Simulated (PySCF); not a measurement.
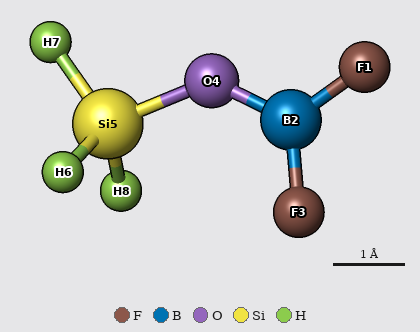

*The input geometry (ball-and-stick view, seen at a tilt; atoms are numbered from 1 in the order of the input).*

## Energy and gradient calculation, with input and output: BSiH$_{3}$OF$_{2}$

System: BSiH$_{3}$OF$_{2}$, SMILES FB(F)O[SiH3].
Method: HF/6-31G*, RHF (PySCF 2.14.0).

The geometry comes from this level: PBE0-D4/def2-TZVP. Figures and captions count atoms from 1; the log counts them from 0 in places.

### Log
```
PySCF version 2.14.0

[INPUT] num. atoms = 8
[INPUT] num. electrons = 48
[INPUT] charge = 0
[INPUT] spin (= nelec alpha-beta = 2S) = 0
[INPUT] symmetry False subgroup None
[INPUT] Mole.unit = angstrom
[INPUT] Symbol           X                Y                Z      unit          X                Y                Z       unit  Magmom
[INPUT]  1 F      1.644600000000  -1.936200000000   1.091800000000 AA    3.107843584460  -3.658887722383   2.063202982800 Bohr   0.0
[INPUT]  2 B      0.585700000000  -1.261700000000   0.687700000000 AA    1.106812591158  -2.384267451364   1.299564655863 Bohr   0.0
[INPUT]  3 F     -0.607700000000  -1.793900000000   0.922400000000 AA   -1.148386565898  -3.389979694857   1.743083377299 Bohr   0.0
[INPUT]  4 O      0.726600000000  -0.084400000000   0.064800000000 AA    1.373075002109  -0.159492884913   0.122454252872 Bohr   0.0
[INPUT]  5 Si    -0.345100000000   1.014900000000  -0.568200000000 AA   -0.652144485587   1.917883043821  -1.073742383978 Bohr   0.0
[INPUT]  6 H     -1.234600000000   1.517600000000   0.506100000000 AA   -2.333055873388   2.867848366640   0.956390391642 Bohr   0.0
[INPUT]  7 H      0.469500000000   2.116500000000  -1.124900000000 AA    0.887226415483   3.999605342642  -2.125752917523 Bohr   0.0
[INPUT]  8 H     -1.146900000000   0.370000000000  -1.635500000000 AA   -2.167326892264   0.699198666089  -3.090647076726 Bohr   0.0

nuclear repulsion = 220.428958592869
number of shells = 38
number of NR pGTOs = 171
number of NR cGTOs = 80
basis = 6-31g*
ecp = {}

******** <class 'pyscf.scf.hf.RHF'> ********
method = RHF
initial guess = minao
damping factor = 0
level_shift factor = 0
DIIS = <class 'pyscf.scf.diis.CDIIS'>
diis_start_cycle = 1
diis_space = 8
diis_damp = 0
SCF conv_tol = 1e-10
SCF conv_tol_grad = None
SCF max_cycles = 50
direct_scf = True
direct_scf_tol = 1e-13
Set gradient conv threshold to 1e-05
Initial guess from minao.
init E= -589.674994885295
  HOMO = -0.379811458577943  LUMO = 0.0484329386074389  gap/eV = 11.65312
cycle= 1 E= -589.197175760343  delta_E= 0.478  |g|= 0.727  |ddm|= 2.47
  HOMO = -0.484040282787182  LUMO = 0.107050608192043  gap/eV = 16.08440
cycle= 2 E= -589.285388960924  delta_E= -0.0882  |g|= 0.365  |ddm|= 0.672
  HOMO = -0.489992836088225  LUMO = 0.11658120660448  gap/eV = 16.50572
cycle= 3 E= -589.307753794121  delta_E= -0.0224  |g|= 0.0507  |ddm|= 0.215
  HOMO = -0.481426149175795  LUMO = 0.124729878119354  gap/eV = 16.49435
cycle= 4 E= -589.308536650597  delta_E= -0.000783  |g|= 0.00992  |ddm|= 0.0667
  HOMO = -0.483053062215781  LUMO = 0.12397130422689  gap/eV = 16.51797
cycle= 5 E= -589.308567966289  delta_E= -3.13e-05  |g|= 0.0035  |ddm|= 0.0143
  HOMO = -0.483061960524665  LUMO = 0.123895156061985  gap/eV = 16.51614
cycle= 6 E= -589.308570894693  delta_E= -2.93e-06  |g|= 0.000915  |ddm|= 0.00348
  HOMO = -0.483071553637408  LUMO = 0.123873703502106  gap/eV = 16.51582
cycle= 7 E= -589.308571218853  delta_E= -3.24e-07  |g|= 0.000163  |ddm|= 0.00142
  HOMO = -0.483042458628968  LUMO = 0.123896104656496  gap/eV = 16.51564
cycle= 8 E= -589.308571234752  delta_E= -1.59e-08  |g|= 4.48e-05  |ddm|= 0.000286
  HOMO = -0.483044312864463  LUMO = 0.123891223765364  gap/eV = 16.51556
cycle= 9 E= -589.308571235903  delta_E= -1.15e-09  |g|= 1.1e-05  |ddm|= 7.7e-05
  HOMO = -0.483043404511122  LUMO = 0.123891247479905  gap/eV = 16.51553
cycle= 10 E= -589.308571235974  delta_E= -7.11e-11  |g|= 3.53e-06  |ddm|= 1.97e-05
  HOMO = -0.48304369815066  LUMO = 0.123891030451403  gap/eV = 16.51554
```

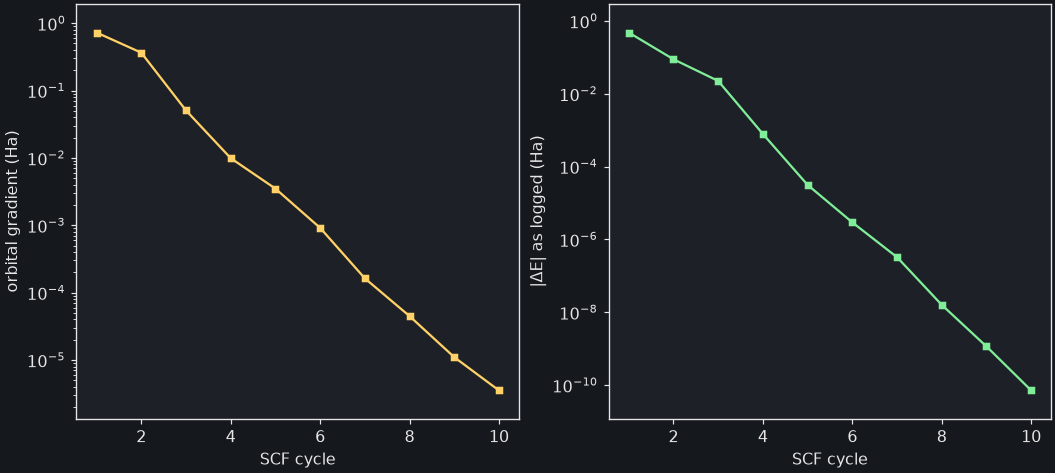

*Convergence of the self-consistent field: orbital gradient and size of the energy change against the SCF cycle.*

The residual falls at every step.

```
Extra cycle  E= -589.308571235979  delta_E= -4.89e-12  |g|= 1.84e-06  |ddm|= 3.97e-06
converged SCF energy = -589.308571235979
Final energy -589.308571235979

******** <class 'pyscf.grad.rhf.Gradients'> for <class 'pyscf.scf.hf.RHF'> ********
unit = Eh/Bohr
--------------- RHF gradients ---------------
         x                y                z
0 F     0.0082228740    -0.0043270647     0.0026454100
1 B    -0.0024809509     0.0009114381    -0.0005864122
2 F    -0.0086143465    -0.0044474645     0.0020167534
3 O     0.0027019012     0.0091553353    -0.0047632467
4 Si     0.0016678574    -0.0034756188     0.0018867889
5 H    -0.0026418405     0.0014269294     0.0038684839
6 H     0.0034851378     0.0032698342    -0.0015973529
7 H    -0.0023406326    -0.0025133890    -0.0034704243
----------------------------------------------
**** SCF Summaries ****
Total Energy =                        -589.308571235979002
Nuclear Repulsion Energy =             220.428958592868867
One-electron Energy =                -1256.986215163320594
Two-electron Energy =                  447.248685334472725
Two-electron Coulomb Energy =          501.240716309905565
DFT Exchange-Correlation Energy =      -53.992030975432840
HOMO-LUMO gap [eV] =                    16.515535188934663
**** MO energy ****
MO #1   energy= -68.8086938813472  occ= 2
MO #2   energy= -26.3124878962862  occ= 2
MO #3   energy= -26.3063159223122  occ= 2
MO #4   energy= -20.5895591404486  occ= 2
MO #5   energy= -7.74087107612567  occ= 2
MO #6   energy= -6.16666224486592  occ= 2
MO #7   energy= -4.27335896129513  occ= 2
MO #8   energy= -4.27195994898674  occ= 2
MO #9   energy= -4.27194399073929  occ= 2
MO #10  energy= -1.64005947605098  occ= 2
MO #11  energy= -1.60757010404251  occ= 2
MO #12  energy= -1.38310543720252  occ= 2
MO #13  energy= -0.833588762418882 occ= 2
MO #14  energy= -0.79285735835776  occ= 2
MO #15  energy= -0.762472321018569 occ= 2
MO #16  energy= -0.715657887327918 occ= 2
MO #17  energy= -0.701545987199454 occ= 2
MO #18  energy= -0.653808386884688 occ= 2
MO #19  energy= -0.645792097509291 occ= 2
MO #20  energy= -0.633973703059237 occ= 2
MO #21  energy= -0.586115247873452 occ= 2
MO #22  energy= -0.575947626427177 occ= 2
MO #23  energy= -0.487031849359023 occ= 2
MO #24  energy= -0.48304369815066  occ= 2
MO #25  energy= 0.123891030451403  occ= 0
MO #26  energy= 0.186620342485969  occ= 0
MO #27  energy= 0.1974376045946    occ= 0
MO #28  energy= 0.222264551361088  occ= 0
MO #29  energy= 0.272796613956019  occ= 0
MO #30  energy= 0.2785574105151    occ= 0
MO #31  energy= 0.349143677417325  occ= 0
MO #32  energy= 0.386016787276329  occ= 0
MO #33  energy= 0.389065537393137  occ= 0
MO #34  energy= 0.441207183016334  occ= 0
MO #35  energy= 0.491366469160588  occ= 0
MO #36  energy= 0.523691784650531  occ= 0
MO #37  energy= 0.570056227803728  occ= 0
MO #38  energy= 0.696752324679487  occ= 0
MO #39  energy= 0.779822805159096  occ= 0
MO #40  energy= 0.793081335869735  occ= 0
MO #41  energy= 0.80025188778332   occ= 0
MO #42  energy= 0.849539279176497  occ= 0
MO #43  energy= 0.859797042175193  occ= 0
MO #44  energy= 0.959198893006186  occ= 0
MO #45  energy= 1.07478536645732   occ= 0
MO #46  energy= 1.29490790795844   occ= 0
MO #47  energy= 1.30093479887646   occ= 0
MO #48  energy= 1.38592062327964   occ= 0
MO #49  energy= 1.38768931296219   occ= 0
MO #50  energy= 1.40266056175886   occ= 0
MO #51  energy= 1.42479298941142   occ= 0
MO #52  energy= 1.43472603307215   occ= 0
MO #53  energy= 1.48147815623799   occ= 0
MO #54  energy= 1.51478669505106   occ= 0
MO #55  energy= 1.57011177117517   occ= 0
MO #56  energy= 1.58153274232676   occ= 0
MO #57  energy= 1.63672182550596   occ= 0
MO #58  energy= 1.65730905439671   occ= 0
MO #59  energy= 1.68668944485824   occ= 0
MO #60  energy= 1.78529211318086   occ= 0
MO #61  energy= 1.8952372404987    occ= 0
MO #62  energy= 1.9543089541783    occ= 0
MO #63  energy= 2.03521853646047   occ= 0
MO #64  energy= 2.09145164492627   occ= 0
MO #65  energy= 2.11832678088532   occ= 0
MO #66  energy= 2.14111276097633   occ= 0
MO #67  energy= 2.19473685764562   occ= 0
MO #68  energy= 2.23720387427817   occ= 0
MO #69  energy= 2.2458115622111    occ= 0
MO #70  energy= 2.26739034951306   occ= 0
MO #71  energy= 2.3113242114453    occ= 0
MO #72  energy= 2.42417565799623   occ= 0
MO #73  energy= 2.65249303453145   occ= 0
MO #74  energy= 2.77389835772881   occ= 0
MO #75  energy= 2.79335080120472   occ= 0
MO #76  energy= 3.10767500868814   occ= 0
MO #77  energy= 3.25548057971033   occ= 0
MO #78  energy= 3.29647864449427   occ= 0
MO #79  energy= 3.44369485204742   occ= 0
MO #80  energy= 3.70918977513723   occ= 0
 ** Mulliken pop on meta-lowdin orthogonal AOs  **
 ** Mulliken pop  **
pop of  0 F 1s            1.99999
pop of  0 F 2s            1.76487
pop of  0 F 3s            0.00194
pop of  0 F 2px           1.80911
pop of  0 F 2py           1.87086
pop of  0 F 2pz           1.87158
pop of  0 F 3px           0.00047
pop of  0 F 3py           0.00105
pop of  0 F 3pz           0.00081
pop of  0 F 3dxy          0.00496
pop of  0 F 3dyz          0.00109
pop of  0 F 3dz^2         0.00159
pop of  0 F 3dxz          0.00277
pop of  0 F 3dx2-y2       0.00234
pop of  1 B 1s            1.99985
pop of  1 B 2s            0.53971
pop of  1 B 3s            0.01130
pop of  1 B 2px           0.52431
pop of  1 B 2py           0.54772
pop of  1 B 2pz           0.43500
pop of  1 B 3px           0.02815
pop of  1 B 3py           0.02145
pop of  1 B 3pz           0.00792
pop of  1 B 3dxy          0.00549
pop of  1 B 3dyz          0.00331
pop of  1 B 3dz^2         0.00286
pop of  1 B 3dxz          0.00415
pop of  1 B 3dx2-y2       0.00573
pop of  2 F 1s            1.99999
pop of  2 F 2s            1.77026
pop of  2 F 3s            0.00176
pop of  2 F 2px           1.77980
pop of  2 F 2py           1.89111
pop of  2 F 2pz           1.88719
pop of  2 F 3px           0.00022
pop of  2 F 3py           0.00116
pop of  2 F 3pz           0.00089
pop of  2 F 3dxy          0.00410
pop of  2 F 3dyz          0.00052
pop of  2 F 3dz^2         0.00180
pop of  2 F 3dxz          0.00224
pop of  2 F 3dx2-y2       0.00355
pop of  3 O 1s            1.99999
pop of  3 O 2s            1.54050
pop of  3 O 3s            0.00255
pop of  3 O 2px           1.79359
pop of  3 O 2py           1.59914
pop of  3 O 2pz           1.72337
pop of  3 O 3px           0.00421
pop of  3 O 3py           0.00240
pop of  3 O 3pz           0.00442
pop of  3 O 3dxy          0.00258
pop of  3 O 3dyz          0.00196
pop of  3 O 3dz^2         0.00104
pop of  3 O 3dxz          0.00175
pop of  3 O 3dx2-y2       0.00263
pop of  4 Si 1s           2.00000
pop of  4 Si 2s           1.99992
pop of  4 Si 3s           0.98357
pop of  4 Si 4s           0.00715
pop of  4 Si 2px          1.99999
pop of  4 Si 2py          1.99999
pop of  4 Si 2pz          1.99999
pop of  4 Si 3px          0.64143
pop of  4 Si 3py          0.62400
pop of  4 Si 3pz          0.73739
pop of  4 Si 4px          0.01716
pop of  4 Si 4py          0.01409
pop of  4 Si 4pz          0.01690
pop of  4 Si 3dxy         0.01686
pop of  4 Si 3dyz         0.01369
pop of  4 Si 3dz^2        0.00558
pop of  4 Si 3dxz         0.01975
pop of  4 Si 3dx2-y2      0.00527
pop of  5 H 1s            1.13573
pop of  5 H 2s            0.00162
pop of  6 H 1s            1.12592
pop of  6 H 2s            0.00151
pop of  7 H 1s            1.13572
pop of  7 H 2s            0.00162
 ** Mulliken atomic charges  **
charge of    0F =     -0.33344
charge of    1B =      0.86304
charge of    2F =     -0.34460
charge of    3O =     -0.68013
charge of    4Si =      0.89724
charge of    5H =     -0.13735
charge of    6H =     -0.12744
charge of    7H =     -0.13734
Dipole moment(X, Y, Z, Debye): -0.89901,  1.47019, -0.82403
```

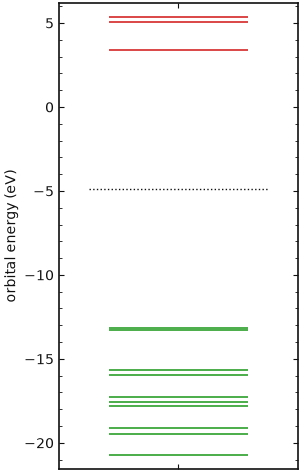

*Orbital energies near the frontier; the dotted line parts filled from empty levels, and levels within 0.02 eV of each other stand side by side.*

Highest filled −13.14 eV, lowest empty 3.37 eV, 16.51 eV apart.

The run was set up as follows.

### Input (job.py)
```python
import pyscf.grad
from pyscf import gto

system = gto.Mole()
system.atom = [
    ('F', (1.644600, -1.936200, 1.091800)),
    ('B', (0.585700, -1.261700, 0.687700)),
    ('F', (-0.607700, -1.793900, 0.922400)),
    ('O', (0.726600, -0.084400, 0.064800)),
    ('Si', (-0.345100, 1.014900, -0.568200)),
    ('H', (-1.234600, 1.517600, 0.506100)),
    ('H', (0.469500, 2.116500, -1.124900)),
    ('H', (-1.146900, 0.370000, -1.635500)),
]
system.basis = '6-31g*'
system.verbose = 4
system.max_memory = 1860
system.build()

mf = system.RHF()
mf.conv_tol = 1e-10
mf.kernel()
if not mf.converged:
    mf = mf.newton().run(mf.mo_coeff, mf.mo_occ)

e_final = mf.e_tot
print('Final energy', e_final)
grad = mf.Gradients().kernel()
mf.analyze()
```

Launch command:
```bash
OMP_NUM_THREADS=1 python job.py
```

### Key numbers

- outcome: converged
- total energy: −589.308571 hartree
- basis functions: 80
- largest force: 0.549 eV/Å
- HOMO: −13.14 eV
- LUMO: 3.37 eV
- dipole moment: 1.91 D
- hardware: 1 thread of Intel Xeon @ 2.50GHz (Skylake/Cascade Lake), 189 GiB of memory available, shared host
- wall time: 13 s
- peak memory: 0.16 GiB
